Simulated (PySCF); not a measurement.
**Excited-state calculation of C$_{3}$H$_{6}$OS**

- system: C$_{3}$H$_{6}$OS (mercaptoacetone), SMILES CC(=O)CS
- method: TDA wB97X/pcSseg-1, vertical, gas phase, core orbitals frozen in the response (PySCF 2.14.0)

The geometry comes from this level: GFN2-xTB. It belongs to a series of runs on one base structure; here: wB97X/pcSseg-1; 12 states, TDA.

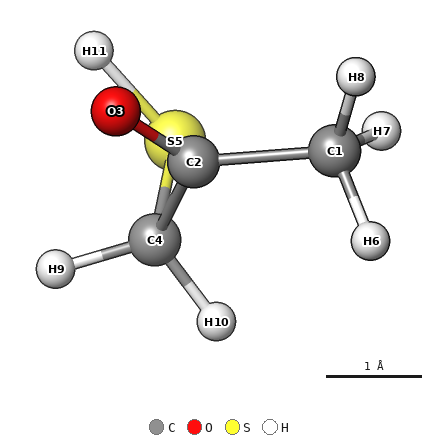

The structure (ball-and-stick view, seen at a tilt; atoms are numbered from 1 in the order of the input).

Summary

| quantity | value |
| --- | --- |
| outcome | converged |
| total energy | −591.251650 hartree |
| HOMO | −9.50 eV |
| LUMO | 1.45 eV |
| dipole moment | 1.83 D |
| mean polarisability | 49.46 a.u. |
| lowest excitation | 4.49 eV |
| hardware | 1 CPU thread, shared host |
| wall time | 9.8 s |
| peak memory | 0.57 GiB |

Notes

Settings chosen away from the usual ones: wB97X/pcSseg-1; 12 states, TDA.

Input
```
{"job": {"kind": "uv", "xc": "wB97X", "basis": "pcSseg-1", "nstates": 12, "ntriplets": 0, "tda": true}, "charge": 0, "multiplicity": 1}
C      1.418912    -0.129232    -0.355357
C      0.230275    -0.459224     0.501451
O      0.303920    -0.821146     1.646921
C     -1.108817    -0.264660    -0.180025
S     -1.485211     1.527641    -0.177923
H      1.550475    -0.920721    -1.092061
H      1.252755     0.804719    -0.887175
H      2.315852    -0.061302     0.254053
H     -1.906249    -0.787520     0.346985
H     -1.082466    -0.553811    -1.228618
H     -1.484021     1.667927     1.145784
```

The first line tells a small driver script what to run in PySCF; the rest is the geometry in Å.

Run as:
```bash
OMP_NUM_THREADS=1 python <driver script> task.json out
```

Output
```
coarse grid: 9688 points
cycle   1  E = -591.0509189664  dE =  7.468e-01  |g| = 8.473e-01  |ddm| = 2.849e+00
cycle   2  E = -590.9297495381  dE =  1.212e-01  |g| = 1.246e+00  |ddm| = 1.641e+00
cycle   3  E = -591.2028433727  dE = -2.731e-01  |g| = 5.320e-02  |ddm| = 1.014e+00
cycle   4  E = -591.2036723635  dE = -8.290e-04  |g| = 2.836e-02  |ddm| = 7.753e-02
cycle   5  E = -591.2038765795  dE = -2.042e-04  |g| = 7.965e-03  |ddm| = 4.066e-02
cycle   6  E = -591.2039002493  dE = -2.367e-05  |g| = 2.298e-03  |ddm| = 1.536e-02
cycle   7  E = -591.2039028113  dE = -2.562e-06  |g| = 8.817e-04  |ddm| = 6.721e-03
final grid: 88816 points
cycle   8  E = -591.2516457128  dE = -7.763e-05  |g| = 4.113e-03  |ddm| = 2.313e-02
cycle   9  E = -591.2516468887  dE = -1.176e-06  |g| = 3.891e-03  |ddm| = 7.233e-03
cycle  10  E = -591.2516495041  dE = -2.615e-06  |g| = 9.988e-04  |ddm| = 2.504e-03
cycle  11  E = -591.2516497160  dE = -2.119e-07  |g| = 2.396e-04  |ddm| = 1.519e-03
cycle  12  E = -591.2516497364  dE = -2.033e-08  |g| = 7.087e-05  |ddm| = 3.895e-04
cycle  13  E = -591.2516497388  dE = -2.481e-09  |g| = 1.766e-05  |ddm| = 2.130e-04
cycle  14  E = -591.2516497390  dE = -2.087e-10  |g| = 6.679e-06  |ddm| = 6.167e-05
```

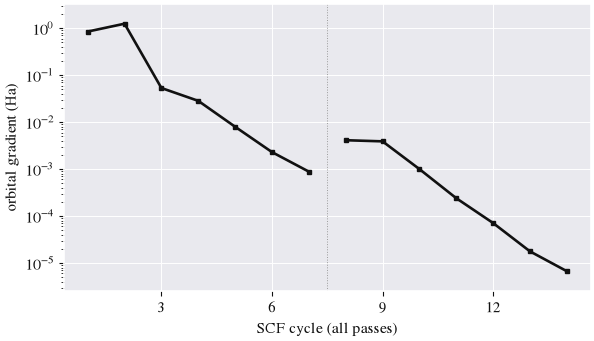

Convergence of the self-consistent field: orbital gradient against the SCF cycle. The dotted line marks the change from a coarse to the final integration grid. The first 7 cycles use a coarse grid, the final grid takes over at cycle 8, and the field converges after 14 cycles in all.

```
converged SCF energy = -591.2516497390

Static polarisability (au): isotropic 49.459, principal 42.534 49.549 56.295

Singlet excitations
state   eV       nm        f      main configurations
  1   4.4850    276.4   0.00214   H->L 0.58, H-1->L 0.34
  2   5.7683    214.9   0.00100   H-1->L 0.39, H->L 0.26, H->L+1 0.22
  3   6.7662    183.2   0.00896   H->L+1 0.52, H-1->L 0.17, H-1->L+1 0.10
  4   7.7799    159.4   0.00301   H->L+2 0.64
  5   8.1131    152.8   0.03904   H-1->L+1 0.61, H->L+1 0.12, H->L+3 0.08
  6   8.6515    143.3   0.17582   H-2->L 0.70, H-3->L 0.09
  7   8.9436    138.6   0.02120   H->L+3 0.34, H-1->L+2 0.23, H->L+2 0.18
  8   8.9904    137.9   0.01701   H-1->L+2 0.50, H->L+3 0.22, H->L+5 0.10
  9   9.1894    134.9   0.00716   H-4->L 0.80
 10   9.3413    132.7   0.08281   H-6->L 0.27, H-3->L 0.26, H-5->L 0.10
 11   9.5035    130.5   0.01911   H->L+4 0.43, H-1->L+3 0.23
 12   9.6104    129.0   0.07520   H->L+4 0.45, H-2->L+1 0.20, H-1->L+3 0.14
```

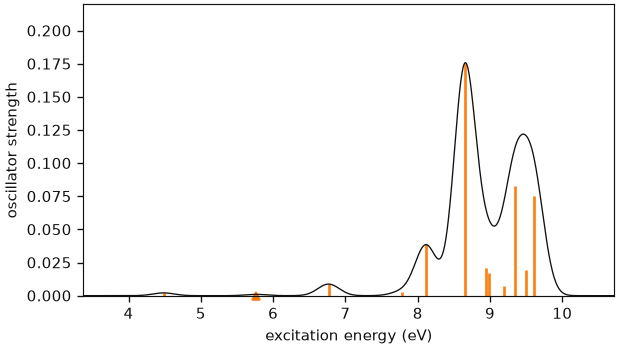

Computed excitations as sticks (degenerate states added up, dark ones marked on the axis), with a Gaussian envelope of 0.35 eV full width at half maximum, scaled to the tallest. Of the 12 states the lowest lies at 4.49 eV (f = 0.002); the strongest line is at 8.65 eV, or 143 nm (f = 0.176).

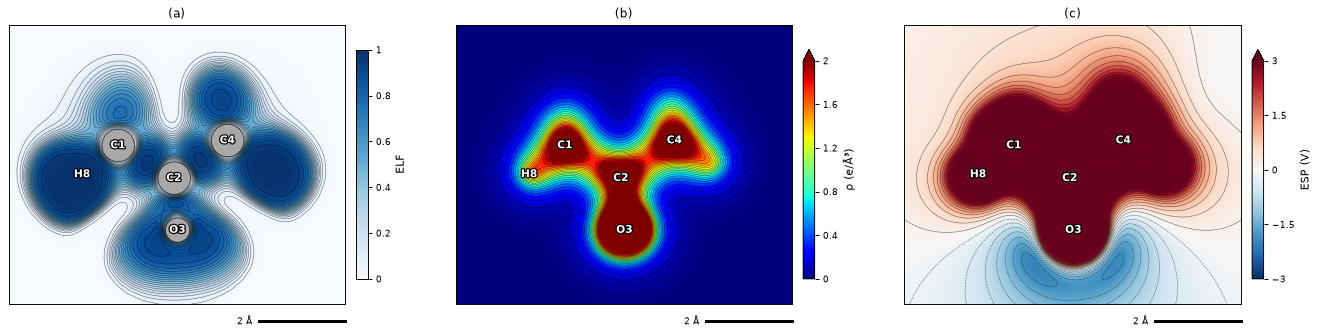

(a) electron localisation function; (b) total electron density; (c) molecular electrostatic potential on the plane of atoms C1, C2 and O3. Grey discs, where drawn, cover atomic cores. C–O (1.20 Å): ρ is about 3.3 e/Å³ halfway; the ELF peaks at about 0.90 between the atoms; a multiple bond by its length, whose ELF region spreads away from the axis. C–H (1.09 Å): ρ is about 2 e/Å³ halfway; the ELF climbs to about 1 towards the hydrogen, as it does in any bond to H; a covalent bond by its length.

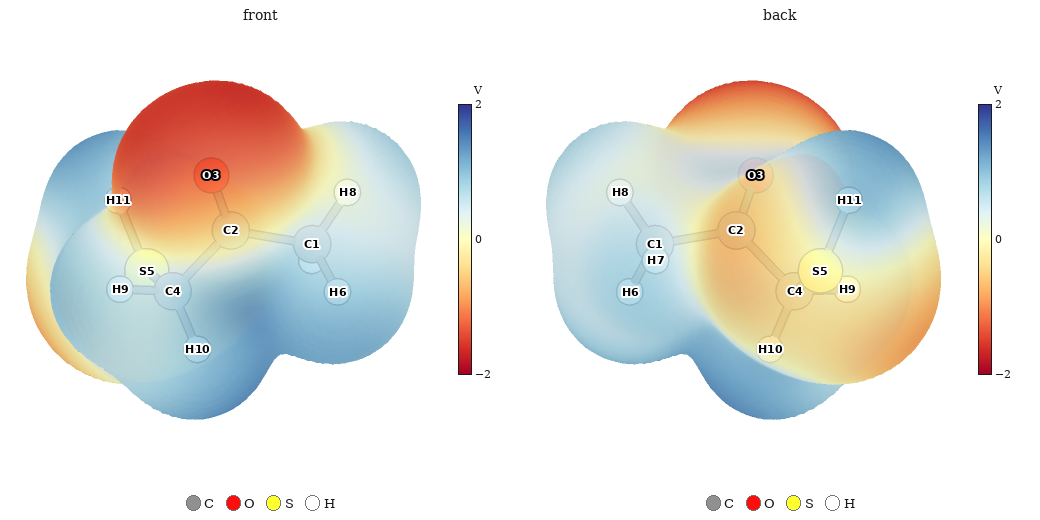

The molecular electrostatic potential painted on the density surface at 0.002 e/bohr³, seen at a tilt and from behind; red is negative and blue positive.

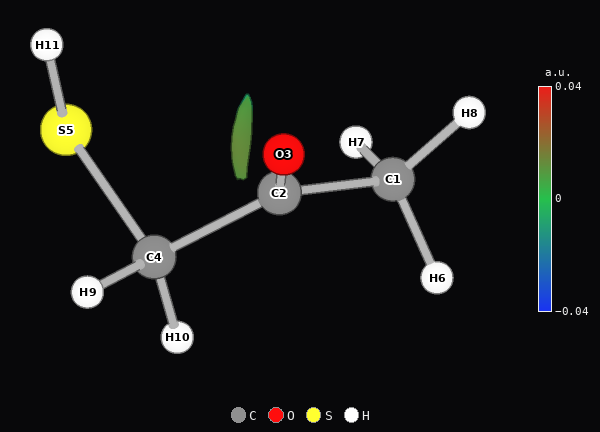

Non-covalent interaction (NCI) plot: the surface where the reduced density gradient is 0.5, for densities under 0.05 a.u., coloured by sign(λ₂)ρ; seen face on.

Hardware used: one thread of Arm Neoverse V2. The machine was shared with other jobs.
